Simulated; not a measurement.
Molecular dynamics of AlSiH3ClOF (part 1 of 3)

The run: molecular dynamics of AlSiH3ClOF. Method and program: RKS B3LYP-D4/6-31G.

It belongs to a series of runs on one base structure; here: dynamics from the last frame of an earlier run. Figures and captions count atoms from 1; the log counts them from 0 in places.

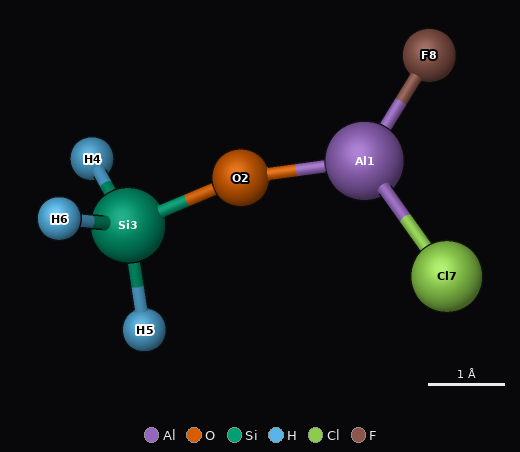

**Figure 1.** The starting structure (ball-and-stick view, seen at a tilt; atoms are numbered from 1 in the order of the input). Sticks mark near contacts. Bond lengths as drawn: Al–Cl 2.22 Å, Al–F 1.71 Å, Al–O 1.68 Å, H–Si 1.46 to 1.49 Å and O–Si 1.70 Å.

Results in brief

```json
{"quantity": "outcome", "value": "finished"}
{"quantity": "mean temperature over the second half", "value": "251 K"}
{"quantity": "trajectory", "value": "150 steps, 37.5 fs"}
{"quantity": "ensemble", "value": "nvt_langevin"}
{"quantity": "temperature in the input", "value": "400.0 K"}
{"quantity": "time step", "value": "0.25 fs"}
{"quantity": "potential energy (last step)", "value": "−31812.9115 eV"}
{"quantity": "mean-field energy (last step)", "value": "−31812.6150 eV"}
{"quantity": "largest force (length of the vector) (last step)", "value": "0.963 eV/Å"}
{"quantity": "hardware", "value": "1 thread of Arm Neoverse V1, 24 GiB of memory available, shared host"}
{"quantity": "wall time", "value": "9 min"}
{"quantity": "peak memory", "value": "0.14 GiB"}
```

Notes

So short a trajectory is not equilibrated. The logged temperature at the start can lie below the typed one, since it is counted over all degrees of freedom. The temperature stays far from the 400 K of the thermostat over the second half: the run isn't equilibrated.

Input
```yaml
crystal:
  periodic: [false, false, false]
  atoms:
    - { symbol: Al, position_ang: [-0.142576, 0.017054, -0.267601] }
    - { symbol: O, position_ang: [-0.834426, -0.040201, 1.259682] }
    - { symbol: Si, position_ang: [-1.271464, -0.503748, 2.834974] }
    - { symbol: H, position_ang: [-2.676429, -0.937643, 2.788573] }
    - { symbol: H, position_ang: [-0.395842, -1.623888, 3.267933] }
    - { symbol: H, position_ang: [-1.153865, 0.703791, 3.652948] }
    - { symbol: Cl, position_ang: [2.069522, 0.135062, -0.447687] }
    - { symbol: F, position_ang: [-1.07515, 0.057992, -1.698203] }
basis:
  gaussian: { orbitals: "6-31G" }
hamiltonian:
  xc: b3lyp
  dispersion: d4
md:
  timestep: 0.25
  n_steps: 150
  ensemble: nvt_langevin
  temperature: 400.0
  initial_velocities: maxwell_boltzmann
  seed: 295322
  friction: 0.02
  masses: [{ species: H, mass: 3.016 }]
```

Launched with:
```bash
dft run input.yaml --threads 1 --pin off --max-ram 2048MiB --backend cpu --events-out ev --progress --plain --runs-dir out
```

The program's output
```
Engine: dft, aarch64-unknown-linux-gnu
Functional definition: B3LYP
  parameter a0 = 0.2
  parameter ax = 0.72
  parameter ac = 0.81
  exchange = (1 - a0 - ax)*slater_x + ax*b88_x + a0*exact_x
  correlation = (1 - ac)*vwn_rpa_c + ac*lyp_c
731 factors; integrals over basis functions are off by at most 1.6e-4 eV
mean field evaluation 1: about -31804.5227 eV, gradient 6.7e1 eV
mean field evaluation 2: about -31774.8363 eV, gradient 1.4e2 eV
mean field evaluation 4: about -31812.5018 eV, gradient 9.9e0 eV
mean field evaluation 8: about -31812.7132 eV, gradient 4.0e-1 eV
mean field evaluation 16: about -31812.7136 eV, gradient 2.8e-5 eV
mean field -31812.71363477 eV, -1169.0956626459 hartree, gradient 2.8e-5 eV, S^2 0.000000; 0 other end points of the search recorded, 0 dependent functions left out
the calculation of the forces begins
reference -31812.71393210 eV, -1169.0956735727 hartree; 32, 32 occupied and 31, 31 virtual orbitals, 731 factors
md step     0: t =     0.00 fs  T =   350.0 K  F+E_penalty+E_count = -31813.00506506 eV  E_kin = 0.361928 eV  (26 SCF iters)
these checks for a lower state are left out or cut short: starts, cluster_reference, orbital_swaps, neighbouring_geometries, increment
731 factors; integrals over basis functions are off by at most 1.6e-4 eV
mean field -31812.71393409 eV, -1169.0956736457 hartree, gradient 1.3e-5 eV, S^2 0.000000; 0 other end points of the search recorded, 0 dependent functions left out
the calculation of the forces begins
reference -31812.71423139 eV, -1169.0956845715 hartree; 32, 32 occupied and 31, 31 virtual orbitals, 731 factors
md step     1: t =     0.25 fs  T =   333.7 K  F+E_penalty+E_count = -31813.00542481 eV  E_kin = 0.345031 eV  (24 SCF iters)
[... from here on the SCF iterations and repeated set-up lines of each step are left out, up to the last step ...]
md step     2: t =     0.50 fs  T =   316.4 K  F+E_penalty+E_count = -31813.00570704 eV  E_kin = 0.327157 eV  (23 SCF iters)
md step     3: t =     0.75 fs  T =   315.8 K  F+E_penalty+E_count = -31813.00596350 eV  E_kin = 0.326561 eV  (24 SCF iters)
md step     4: t =     1.00 fs  T =   314.2 K  F+E_penalty+E_count = -31813.00610344 eV  E_kin = 0.324936 eV  (24 SCF iters)
md step     5: t =     1.25 fs  T =   304.4 K  F+E_penalty+E_count = -31813.00588786 eV  E_kin = 0.314806 eV  (23 SCF iters)
md step     6: t =     1.50 fs  T =   334.8 K  F+E_penalty+E_count = -31813.00520180 eV  E_kin = 0.346186 eV  (23 SCF iters)
md step     7: t =     1.75 fs  T =   347.5 K  F+E_penalty+E_count = -31813.00408201 eV  E_kin = 0.359371 eV  (24 SCF iters)
md step     8: t =     2.00 fs  T =   359.6 K  F+E_penalty+E_count = -31813.00266872 eV  E_kin = 0.371809 eV  (24 SCF iters)
md step     9: t =     2.25 fs  T =   341.0 K  F+E_penalty+E_count = -31813.00080764 eV  E_kin = 0.352656 eV  (23 SCF iters)
md step    10: t =     2.50 fs  T =   347.7 K  F+E_penalty+E_count = -31812.99862128 eV  E_kin = 0.359537 eV  (24 SCF iters)
md step    11: t =     2.75 fs  T =   319.1 K  F+E_penalty+E_count = -31812.99650254 eV  E_kin = 0.329946 eV  (23 SCF iters)
md step    12: t =     3.00 fs  T =   332.7 K  F+E_penalty+E_count = -31812.99436966 eV  E_kin = 0.344016 eV  (23 SCF iters)
md step    13: t =     3.25 fs  T =   320.1 K  F+E_penalty+E_count = -31812.99201223 eV  E_kin = 0.331027 eV  (24 SCF iters)
md step    14: t =     3.50 fs  T =   303.2 K  F+E_penalty+E_count = -31812.98949783 eV  E_kin = 0.313503 eV  (24 SCF iters)
md step    15: t =     3.75 fs  T =   291.1 K  F+E_penalty+E_count = -31812.98699937 eV  E_kin = 0.300989 eV  (23 SCF iters)
md step    16: t =     4.00 fs  T =   289.8 K  F+E_penalty+E_count = -31812.98448551 eV  E_kin = 0.299638 eV  (24 SCF iters)
md step    17: t =     4.25 fs  T =   291.5 K  F+E_penalty+E_count = -31812.98157071 eV  E_kin = 0.301398 eV  (23 SCF iters)
md step    18: t =     4.50 fs  T =   276.9 K  F+E_penalty+E_count = -31812.97810127 eV  E_kin = 0.286344 eV  (23 SCF iters)
md step    19: t =     4.75 fs  T =   250.6 K  F+E_penalty+E_count = -31812.97420392 eV  E_kin = 0.259168 eV  (24 SCF iters)
md step    20: t =     5.00 fs  T =   226.3 K  F+E_penalty+E_count = -31812.97039529 eV  E_kin = 0.233976 eV  (24 SCF iters)
md step    21: t =     5.25 fs  T =   201.0 K  F+E_penalty+E_count = -31812.96658907 eV  E_kin = 0.207820 eV  (27 SCF iters)
md step    22: t =     5.50 fs  T =   208.8 K  F+E_penalty+E_count = -31812.96273845 eV  E_kin = 0.215900 eV  (23 SCF iters)
md step    23: t =     5.75 fs  T =   218.7 K  F+E_penalty+E_count = -31812.95902571 eV  E_kin = 0.226182 eV  (23 SCF iters)
md step    24: t =     6.00 fs  T =   242.3 K  F+E_penalty+E_count = -31812.95517952 eV  E_kin = 0.250547 eV  (24 SCF iters)
md step    25: t =     6.25 fs  T =   229.5 K  F+E_penalty+E_count = -31812.95145340 eV  E_kin = 0.237302 eV  (23 SCF iters)
md step    26: t =     6.50 fs  T =   240.5 K  F+E_penalty+E_count = -31812.94768895 eV  E_kin = 0.248706 eV  (24 SCF iters)
md step    27: t =     6.75 fs  T =   243.7 K  F+E_penalty+E_count = -31812.94359499 eV  E_kin = 0.251969 eV  (23 SCF iters)
md step    28: t =     7.00 fs  T =   237.9 K  F+E_penalty+E_count = -31812.93972533 eV  E_kin = 0.246048 eV  (23 SCF iters)
md step    29: t =     7.25 fs  T =   239.9 K  F+E_penalty+E_count = -31812.93628267 eV  E_kin = 0.248080 eV  (20 SCF iters)
md step    30: t =     7.50 fs  T =   229.5 K  F+E_penalty+E_count = -31812.93330198 eV  E_kin = 0.237294 eV  (20 SCF iters)
md step    31: t =     7.75 fs  T =   227.4 K  F+E_penalty+E_count = -31812.93095691 eV  E_kin = 0.235184 eV  (21 SCF iters)
md step    32: t =     8.00 fs  T =   203.7 K  F+E_penalty+E_count = -31812.92945082 eV  E_kin = 0.210600 eV  (24 SCF iters)
md step    33: t =     8.25 fs  T =   204.4 K  F+E_penalty+E_count = -31812.92872463 eV  E_kin = 0.211352 eV  (24 SCF iters)
md step    34: t =     8.50 fs  T =   232.8 K  F+E_penalty+E_count = -31812.92838704 eV  E_kin = 0.240685 eV  (24 SCF iters)
md step    35: t =     8.75 fs  T =   241.9 K  F+E_penalty+E_count = -31812.92838787 eV  E_kin = 0.250176 eV  (24 SCF iters)
md step    36: t =     9.00 fs  T =   258.3 K  F+E_penalty+E_count = -31812.92877981 eV  E_kin = 0.267072 eV  (23 SCF iters)
md step    37: t =     9.25 fs  T =   246.6 K  F+E_penalty+E_count = -31812.92969314 eV  E_kin = 0.255000 eV  (24 SCF iters)
md step    38: t =     9.50 fs  T =   249.4 K  F+E_penalty+E_count = -31812.93086729 eV  E_kin = 0.257885 eV  (23 SCF iters)
md step    39: t =     9.75 fs  T =   241.5 K  F+E_penalty+E_count = -31812.93242599 eV  E_kin = 0.249720 eV  (23 SCF iters)
md step    40: t =    10.00 fs  T =   235.6 K  F+E_penalty+E_count = -31812.93436521 eV  E_kin = 0.243618 eV  (23 SCF iters)
md step    41: t =    10.25 fs  T =   221.8 K  F+E_penalty+E_count = -31812.93615235 eV  E_kin = 0.229398 eV  (24 SCF iters)
md step    42: t =    10.50 fs  T =   212.6 K  F+E_penalty+E_count = -31812.93796597 eV  E_kin = 0.219884 eV  (24 SCF iters)
md step    43: t =    10.75 fs  T =   213.0 K  F+E_penalty+E_count = -31812.93988058 eV  E_kin = 0.220290 eV  (23 SCF iters)
md step    44: t =    11.00 fs  T =   221.9 K  F+E_penalty+E_count = -31812.94160168 eV  E_kin = 0.229434 eV  (24 SCF iters)
md step    45: t =    11.25 fs  T =   221.6 K  F+E_penalty+E_count = -31812.94352256 eV  E_kin = 0.229182 eV  (27 SCF iters)
md step    46: t =    11.50 fs  T =   236.6 K  F+E_penalty+E_count = -31812.94570224 eV  E_kin = 0.244673 eV  (24 SCF iters)
md step    47: t =    11.75 fs  T =   238.1 K  F+E_penalty+E_count = -31812.94765728 eV  E_kin = 0.246265 eV  (23 SCF iters)
md step    48: t =    12.00 fs  T =   235.7 K  F+E_penalty+E_count = -31812.94898101 eV  E_kin = 0.243688 eV  (24 SCF iters)
md step    49: t =    12.25 fs  T =   243.3 K  F+E_penalty+E_count = -31812.94963045 eV  E_kin = 0.251552 eV  (24 SCF iters)
md step    50: t =    12.50 fs  T =   235.4 K  F+E_penalty+E_count = -31812.95000139 eV  E_kin = 0.243443 eV  (23 SCF iters)
md step    51: t =    12.75 fs  T =   241.9 K  F+E_penalty+E_count = -31812.94997346 eV  E_kin = 0.250172 eV  (23 SCF iters)
md step    52: t =    13.00 fs  T =   243.7 K  F+E_penalty+E_count = -31812.94971008 eV  E_kin = 0.252026 eV  (23 SCF iters)
md step    53: t =    13.25 fs  T =   238.4 K  F+E_penalty+E_count = -31812.94916173 eV  E_kin = 0.246554 eV  (24 SCF iters)
md step    54: t =    13.50 fs  T =   243.6 K  F+E_penalty+E_count = -31812.94803424 eV  E_kin = 0.251919 eV  (23 SCF iters)
md step    55: t =    13.75 fs  T =   227.8 K  F+E_penalty+E_count = -31812.94663103 eV  E_kin = 0.235574 eV  (23 SCF iters)
md step    56: t =    14.00 fs  T =   220.7 K  F+E_penalty+E_count = -31812.94515666 eV  E_kin = 0.228244 eV  (24 SCF iters)
md step    57: t =    14.25 fs  T =   194.6 K  F+E_penalty+E_count = -31812.94361121 eV  E_kin = 0.201247 eV  (23 SCF iters)
md step    58: t =    14.50 fs  T =   202.6 K  F+E_penalty+E_count = -31812.94176723 eV  E_kin = 0.209529 eV  (24 SCF iters)
md step    59: t =    14.75 fs  T =   185.0 K  F+E_penalty+E_count = -31812.93967578 eV  E_kin = 0.191346 eV  (23 SCF iters)
md step    60: t =    15.00 fs  T =   183.4 K  F+E_penalty+E_count = -31812.93749929 eV  E_kin = 0.189657 eV  (23 SCF iters)
md step    61: t =    15.25 fs  T =   196.9 K  F+E_penalty+E_count = -31812.93504924 eV  E_kin = 0.203635 eV  (23 SCF iters)
md step    62: t =    15.50 fs  T =   203.4 K  F+E_penalty+E_count = -31812.93236906 eV  E_kin = 0.210339 eV  (23 SCF iters)
md step    63: t =    15.75 fs  T =   200.3 K  F+E_penalty+E_count = -31812.92966261 eV  E_kin = 0.207102 eV  (22 SCF iters)
md step    64: t =    16.00 fs  T =   201.1 K  F+E_penalty+E_count = -31812.92703927 eV  E_kin = 0.208001 eV  (22 SCF iters)
md step    65: t =    16.25 fs  T =   196.7 K  F+E_penalty+E_count = -31812.92471910 eV  E_kin = 0.203449 eV  (23 SCF iters)
md step    66: t =    16.50 fs  T =   209.7 K  F+E_penalty+E_count = -31812.92262958 eV  E_kin = 0.216880 eV  (24 SCF iters)
md step    67: t =    16.75 fs  T =   208.1 K  F+E_penalty+E_count = -31812.92067601 eV  E_kin = 0.215205 eV  (23 SCF iters)
md step    68: t =    17.00 fs  T =   217.3 K  F+E_penalty+E_count = -31812.91885391 eV  E_kin = 0.224752 eV  (23 SCF iters)
md step    69: t =    17.25 fs  T =   213.2 K  F+E_penalty+E_count = -31812.91711123 eV  E_kin = 0.220443 eV  (27 SCF iters)
md step    70: t =    17.50 fs  T =   209.2 K  F+E_penalty+E_count = -31812.91543261 eV  E_kin = 0.216337 eV  (23 SCF iters)
md step    71: t =    17.75 fs  T =   207.7 K  F+E_penalty+E_count = -31812.91400015 eV  E_kin = 0.214790 eV  (23 SCF iters)
md step    72: t =    18.00 fs  T =   205.4 K  F+E_penalty+E_count = -31812.91333974 eV  E_kin = 0.212350 eV  (23 SCF iters)
md step    73: t =    18.25 fs  T =   209.3 K  F+E_penalty+E_count = -31812.91308329 eV  E_kin = 0.216393 eV  (22 SCF iters)
md step    74: t =    18.50 fs  T =   204.5 K  F+E_penalty+E_count = -31812.91289272 eV  E_kin = 0.211425 eV  (23 SCF iters)
md step    75: t =    18.75 fs  T =   232.9 K  F+E_penalty+E_count = -31812.91309210 eV  E_kin = 0.240807 eV  (23 SCF iters)
md step    76: t =    19.00 fs  T =   225.4 K  F+E_penalty+E_count = -31812.91347615 eV  E_kin = 0.233130 eV  (23 SCF iters)
md step    77: t =    19.25 fs  T =   248.4 K  F+E_penalty+E_count = -31812.91370889 eV  E_kin = 0.256843 eV  (23 SCF iters)
md step    78: t =    19.50 fs  T =   243.0 K  F+E_penalty+E_count = -31812.91381621 eV  E_kin = 0.251301 eV  (23 SCF iters)
md step    79: t =    19.75 fs  T =   224.4 K  F+E_penalty+E_count = -31812.91398351 eV  E_kin = 0.232082 eV  (23 SCF iters)
md step    80: t =    20.00 fs  T =   207.8 K  F+E_penalty+E_count = -31812.91438838 eV  E_kin = 0.214835 eV  (23 SCF iters)
md step    81: t =    20.25 fs  T =   195.3 K  F+E_penalty+E_count = -31812.91469597 eV  E_kin = 0.201996 eV  (24 SCF iters)
md step    82: t =    20.50 fs  T =   213.8 K  F+E_penalty+E_count = -31812.91513184 eV  E_kin = 0.221120 eV  (23 SCF iters)
md step    83: t =    20.75 fs  T =   202.3 K  F+E_penalty+E_count = -31812.91602638 eV  E_kin = 0.209231 eV  (23 SCF iters)
md step    84: t =    21.00 fs  T =   201.6 K  F+E_penalty+E_count = -31812.91725322 eV  E_kin = 0.208475 eV  (23 SCF iters)
md step    85: t =    21.25 fs  T =   218.0 K  F+E_penalty+E_count = -31812.91844098 eV  E_kin = 0.225430 eV  (23 SCF iters)
md step    86: t =    21.50 fs  T =   227.5 K  F+E_penalty+E_count = -31812.91925738 eV  E_kin = 0.235257 eV  (23 SCF iters)
md step    87: t =    21.75 fs  T =   245.8 K  F+E_penalty+E_count = -31812.91985589 eV  E_kin = 0.254131 eV  (24 SCF iters)
md step    88: t =    22.00 fs  T =   244.5 K  F+E_penalty+E_count = -31812.92012451 eV  E_kin = 0.252783 eV  (23 SCF iters)
md step    89: t =    22.25 fs  T =   243.2 K  F+E_penalty+E_count = -31812.91992003 eV  E_kin = 0.251534 eV  (22 SCF iters)
md step    90: t =    22.50 fs  T =   254.1 K  F+E_penalty+E_count = -31812.91960609 eV  E_kin = 0.262735 eV  (22 SCF iters)
md step    91: t =    22.75 fs  T =   252.7 K  F+E_penalty+E_count = -31812.91912018 eV  E_kin = 0.261311 eV  (22 SCF iters)
md step    92: t =    23.00 fs  T =   246.9 K  F+E_penalty+E_count = -31812.91847715 eV  E_kin = 0.255340 eV  (22 SCF iters)
md step    93: t =    23.25 fs  T =   270.8 K  F+E_penalty+E_count = -31812.91740618 eV  E_kin = 0.280009 eV  (27 SCF iters)
md step    94: t =    23.50 fs  T =   252.9 K  F+E_penalty+E_count = -31812.91559275 eV  E_kin = 0.261492 eV  (22 SCF iters)
md step    95: t =    23.75 fs  T =   260.9 K  F+E_penalty+E_count = -31812.91357960 eV  E_kin = 0.269836 eV  (24 SCF iters)
md step    96: t =    24.00 fs  T =   270.5 K  F+E_penalty+E_count = -31812.91136614 eV  E_kin = 0.279700 eV  (23 SCF iters)
md step    97: t =    24.25 fs  T =   288.8 K  F+E_penalty+E_count = -31812.90867316 eV  E_kin = 0.298671 eV  (24 SCF iters)
md step    98: t =    24.50 fs  T =   282.3 K  F+E_penalty+E_count = -31812.90561577 eV  E_kin = 0.291936 eV  (24 SCF iters)
md step    99: t =    24.75 fs  T =   281.8 K  F+E_penalty+E_count = -31812.90224446 eV  E_kin = 0.291361 eV  (23 SCF iters)
md step   100: t =    25.00 fs  T =   294.9 K  F+E_penalty+E_count = -31812.89885935 eV  E_kin = 0.304906 eV  (23 SCF iters)
md step   101: t =    25.25 fs  T =   275.1 K  F+E_penalty+E_count = -31812.89550938 eV  E_kin = 0.284463 eV  (24 SCF iters)
md step   102: t =    25.50 fs  T =   276.4 K  F+E_penalty+E_count = -31812.89202450 eV  E_kin = 0.285866 eV  (24 SCF iters)
md step   103: t =    25.75 fs  T =   278.7 K  F+E_penalty+E_count = -31812.88867444 eV  E_kin = 0.288170 eV  (23 SCF iters)
md step   104: t =    26.00 fs  T =   280.0 K  F+E_penalty+E_count = -31812.88593540 eV  E_kin = 0.289502 eV  (24 SCF iters)
md step   105: t =    26.25 fs  T =   276.7 K  F+E_penalty+E_count = -31812.88410890 eV  E_kin = 0.286155 eV  (23 SCF iters)
md step   106: t =    26.50 fs  T =   280.6 K  F+E_penalty+E_count = -31812.88274817 eV  E_kin = 0.290174 eV  (23 SCF iters)
md step   107: t =    26.75 fs  T =   278.2 K  F+E_penalty+E_count = -31812.88181133 eV  E_kin = 0.287715 eV  (23 SCF iters)
md step   108: t =    27.00 fs  T =   270.0 K  F+E_penalty+E_count = -31812.88160954 eV  E_kin = 0.279162 eV  (22 SCF iters)
md step   109: t =    27.25 fs  T =   257.3 K  F+E_penalty+E_count = -31812.88206186 eV  E_kin = 0.266088 eV  (23 SCF iters)
md step   110: t =    27.50 fs  T =   274.4 K  F+E_penalty+E_count = -31812.88266035 eV  E_kin = 0.283756 eV  (23 SCF iters)
md step   111: t =    27.75 fs  T =   283.9 K  F+E_penalty+E_count = -31812.88335465 eV  E_kin = 0.293606 eV  (24 SCF iters)
md step   112: t =    28.00 fs  T =   286.1 K  F+E_penalty+E_count = -31812.88459889 eV  E_kin = 0.295806 eV  (23 SCF iters)
md step   113: t =    28.25 fs  T =   290.2 K  F+E_penalty+E_count = -31812.88593046 eV  E_kin = 0.300110 eV  (23 SCF iters)
md step   114: t =    28.50 fs  T =   308.2 K  F+E_penalty+E_count = -31812.88738693 eV  E_kin = 0.318746 eV  (24 SCF iters)
md step   115: t =    28.75 fs  T =   282.5 K  F+E_penalty+E_count = -31812.88899465 eV  E_kin = 0.292134 eV  (23 SCF iters)
md step   116: t =    29.00 fs  T =   273.7 K  F+E_penalty+E_count = -31812.89034879 eV  E_kin = 0.283064 eV  (23 SCF iters)
md step   117: t =    29.25 fs  T =   279.6 K  F+E_penalty+E_count = -31812.89168572 eV  E_kin = 0.289111 eV  (27 SCF iters)
md step   118: t =    29.50 fs  T =   263.9 K  F+E_penalty+E_count = -31812.89317488 eV  E_kin = 0.272902 eV  (23 SCF iters)
md step   119: t =    29.75 fs  T =   266.7 K  F+E_penalty+E_count = -31812.89483143 eV  E_kin = 0.275821 eV  (24 SCF iters)
md step   120: t =    30.00 fs  T =   270.1 K  F+E_penalty+E_count = -31812.89641718 eV  E_kin = 0.279338 eV  (24 SCF iters)
md step   121: t =    30.25 fs  T =   260.6 K  F+E_penalty+E_count = -31812.89840278 eV  E_kin = 0.269510 eV  (23 SCF iters)
md step   122: t =    30.50 fs  T =   257.6 K  F+E_penalty+E_count = -31812.90132307 eV  E_kin = 0.266383 eV  (23 SCF iters)
md step   123: t =    30.75 fs  T =   268.0 K  F+E_penalty+E_count = -31812.90458850 eV  E_kin = 0.277144 eV  (23 SCF iters)
md step   124: t =    31.00 fs  T =   265.7 K  F+E_penalty+E_count = -31812.90767284 eV  E_kin = 0.274761 eV  (24 SCF iters)
md step   125: t =    31.25 fs  T =   256.1 K  F+E_penalty+E_count = -31812.91107607 eV  E_kin = 0.264798 eV  (24 SCF iters)
md step   126: t =    31.50 fs  T =   283.1 K  F+E_penalty+E_count = -31812.91478372 eV  E_kin = 0.292755 eV  (24 SCF iters)
md step   127: t =    31.75 fs  T =   290.0 K  F+E_penalty+E_count = -31812.91821999 eV  E_kin = 0.299872 eV  (23 SCF iters)
md step   128: t =    32.00 fs  T =   280.0 K  F+E_penalty+E_count = -31812.92132611 eV  E_kin = 0.289551 eV  (23 SCF iters)
md step   129: t =    32.25 fs  T =   258.5 K  F+E_penalty+E_count = -31812.92410655 eV  E_kin = 0.267342 eV  (23 SCF iters)
md step   130: t =    32.50 fs  T =   250.1 K  F+E_penalty+E_count = -31812.92680777 eV  E_kin = 0.258617 eV  (23 SCF iters)
md step   131: t =    32.75 fs  T =   244.8 K  F+E_penalty+E_count = -31812.92944444 eV  E_kin = 0.253118 eV  (23 SCF iters)
md step   132: t =    33.00 fs  T =   244.9 K  F+E_penalty+E_count = -31812.93154591 eV  E_kin = 0.253206 eV  (24 SCF iters)
md step   133: t =    33.25 fs  T =   228.0 K  F+E_penalty+E_count = -31812.93312390 eV  E_kin = 0.235774 eV  (23 SCF iters)
md step   134: t =    33.50 fs  T =   242.6 K  F+E_penalty+E_count = -31812.93438178 eV  E_kin = 0.250876 eV  (24 SCF iters)
md step   135: t =    33.75 fs  T =   245.8 K  F+E_penalty+E_count = -31812.93521148 eV  E_kin = 0.254206 eV  (24 SCF iters)
md step   136: t =    34.00 fs  T =   245.3 K  F+E_penalty+E_count = -31812.93585147 eV  E_kin = 0.253646 eV  (23 SCF iters)
md step   137: t =    34.25 fs  T =   241.8 K  F+E_penalty+E_count = -31812.93639056 eV  E_kin = 0.250066 eV  (24 SCF iters)
md step   138: t =    34.50 fs  T =   249.4 K  F+E_penalty+E_count = -31812.93665943 eV  E_kin = 0.257949 eV  (23 SCF iters)
md step   139: t =    34.75 fs  T =   217.9 K  F+E_penalty+E_count = -31812.93666582 eV  E_kin = 0.225342 eV  (23 SCF iters)
```
